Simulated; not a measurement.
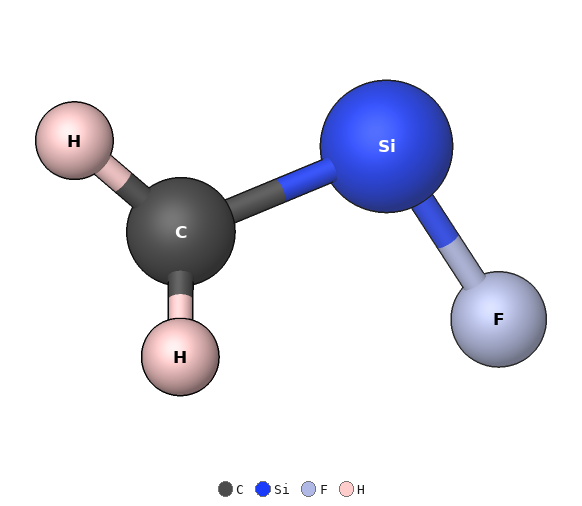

State: neutral, doublet. The computed structure is the end point of a PBE-D4/def2-SVP optimisation. No frequency run is at hand to confirm it as a minimum. Method: UKS PBE-D4/def2-SVP.

Computed properties:

The species is CH₂FSi.
- dipole moment: 1.41 D
- ⟨S²⟩ of the determinant: 0.780

Run time: the run behind this (5 atoms in its input) took 47 s of wall time on 2 threads of Arm Neoverse V2. The host was shared, so the time is rough. The program was a development build.
